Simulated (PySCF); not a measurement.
## Spin–spin coupling calculation, with input and output: C₂HF₃O₂

- system: C₂HF₃O₂ (trifluoroacetic acid)
- method: B3LYP/pcJ-1 indirect spin-spin coupling, non-relativistic, gas phase (PySCF 2.14.0)

The geometry comes from this level: GFN2-xTB, NEB image 6 of 0 to 8. It belongs to a series of runs on one base structure; here: NEB image 6 of 0 to 8. Figures and captions count atoms from 1; the log counts them from 0 in places.

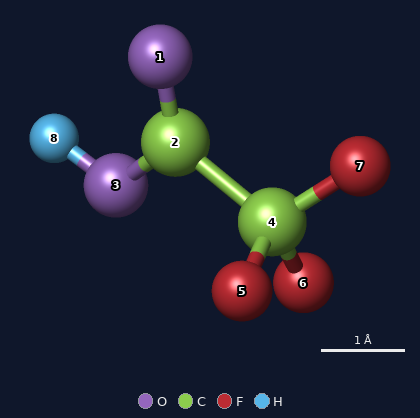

*The input geometry (ball-and-stick view, seen at a tilt; atoms are numbered from 1 in the order of the input).*

Bond lengths as drawn: C–C 1.56 Å, C–F 1.33 to 1.34 Å, C–O 1.19 to 1.32 Å and H–O 0.97 Å.

Input file:
```
{"job": {"kind": "j", "xc": "B3LYP", "basis": "pcJ-1"}, "charge": 0, "multiplicity": 1}
O      0.964400     1.433600     0.335100
C      0.578300     0.348800     0.033600
O      1.300900    -0.653700    -0.419700
C     -0.920200    -0.077700     0.115600
F     -1.556300     0.225000    -1.022200
F     -1.055900    -1.388800     0.316900
F     -1.546400     0.549600     1.108500
H      2.244300    -0.427400    -0.492300
```

The first line tells a small driver script what to run in PySCF; the rest is the geometry in Å.

Hardware: 1 CPU thread, shared host.

Launched with:
```bash
OMP_NUM_THREADS=1 python <driver script> task.json out
```

What the program printed:
```
coarse grid: 8224 points
cycle   1  E = -526.4220355686  dE =  1.416e+00  |g| = 1.344e+00  |ddm| = 2.584e+00
cycle   2  E = -525.5683386287  dE =  8.537e-01  |g| = 2.636e+00  |ddm| = 2.085e+00
cycle   3  E = -526.6955879530  dE = -1.127e+00  |g| = 4.087e-01  |ddm| = 1.567e+00
cycle   4  E = -526.7198750353  dE = -2.429e-02  |g| = 1.788e-01  |ddm| = 3.105e-01
cycle   5  E = -526.7250931255  dE = -5.218e-03  |g| = 2.401e-02  |ddm| = 9.782e-02
cycle   6  E = -526.7252038874  dE = -1.108e-04  |g| = 6.263e-03  |ddm| = 1.915e-02
cycle   7  E = -526.7252111091  dE = -7.222e-06  |g| = 1.476e-03  |ddm| = 4.191e-03
final grid: 85016 points
cycle   8  E = -526.8043370361  dE = -2.122e-04  |g| = 7.729e-03  |ddm| = 1.239e-02
cycle   9  E = -526.8043160120  dE =  2.102e-05  |g| = 1.339e-02  |ddm| = 9.758e-03
cycle  10  E = -526.8043439886  dE = -2.798e-05  |g| = 2.241e-03  |ddm| = 7.388e-03
cycle  11  E = -526.8043447013  dE = -7.127e-07  |g| = 9.943e-04  |ddm| = 1.701e-03
cycle  12  E = -526.8043448505  dE = -1.492e-07  |g| = 1.633e-04  |ddm| = 5.158e-04
cycle  13  E = -526.8043448552  dE = -4.689e-09  |g| = 2.533e-05  |ddm| = 1.051e-04
cycle  14  E = -526.8043448553  dE = -7.503e-11  |g| = 1.220e-05  |ddm| = 1.706e-05
```

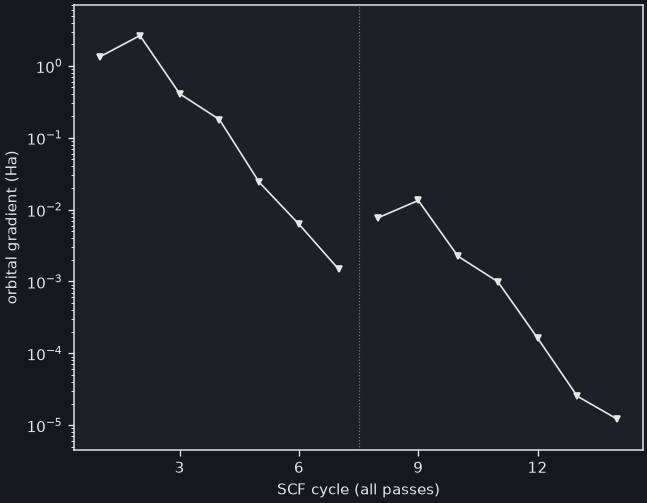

*Convergence of the self-consistent field: orbital gradient against the SCF cycle. The dotted line marks the change from a coarse to the final integration grid.*

The first 7 cycles use a coarse grid, the final grid takes over at cycle 8, and the field converges after 14 cycles in all.

```
converged SCF energy = -526.8043448553

Indirect spin-spin couplings (Hz)
  i      j    bonds     total        FC       PSO       DSO        SD
  0 O    1 C    1     27.857    17.558    13.488    -0.125    -3.065
  0 O    2 O    2     -7.398    -0.852    -7.964    -0.038     1.457
  0 O    3 C    2     -6.398    -4.827    -0.731    -0.019    -0.820
  0 O    4 F    3      3.395    -0.880     1.185     0.106     2.984
  0 O    5 F    3     -7.437     0.189    -5.683     0.243    -2.185
  0 O    6 F    3      0.801     0.059     0.960    -0.007    -0.210
  0 O    7 H    3      2.308    -0.792     2.510     0.076     0.513
  1 C    2 O    1     31.819    24.439     7.165    -0.170     0.385
  1 C    3 C    1    112.990   112.124    -0.745     0.518     1.094
  1 C    4 F    2     44.316    44.561    -1.114     0.291     0.578
  1 C    5 F    2     41.777    39.020     0.643     0.234     1.879
  1 C    6 F    2     48.027    46.215     0.046     0.250     1.516
  1 C    7 H    2     -5.129    -3.536    -0.952    -0.502    -0.139
  2 O    3 C    2    -31.363   -31.241    -0.097    -0.060     0.036
  2 O    4 F    3     -1.737    -2.429    -0.328     0.048     0.971
  2 O    5 F    3      1.320    -0.208     1.700    -0.116    -0.056
  2 O    6 F    3     -7.976    -5.947    -1.784     0.195    -0.441
  2 O    7 H    1    -82.630   -72.634    -9.557    -0.397    -0.042
  3 C    4 F    1   -363.343  -337.724   -36.055     1.448     8.988
  3 C    5 F    1   -371.114  -341.266   -39.409     1.463     8.099
  3 C    6 F    1   -357.758  -326.226   -40.731     1.449     7.750
  3 C    7 H    3     13.449    13.382     0.562    -0.540     0.045
  4 F    5 F    2     81.734    39.801   -14.301    -0.341    56.576
  4 F    6 F    2     83.873    46.423   -18.427    -0.371    56.249
  4 F    7 H    4      2.052     1.867     2.087    -1.908     0.006
  5 F    6 F    2     38.644    34.744   -44.251    -0.360    48.511
  5 F    7 H    4     -0.166    -0.457     2.481    -2.196     0.006
  6 F    7 H    4      5.581     5.420     2.131    -2.056     0.086
```

Key numbers:

```tsv
quantity	value
outcome	converged
total energy	−526.804345 hartree
HOMO	−8.95 eV
LUMO	−1.31 eV
dipole moment	2.60 D
wall time	77 s
peak memory	0.85 GiB
```

Hardware: one thread of Intel Xeon at 2.5 GHz. The machine was shared with other jobs.
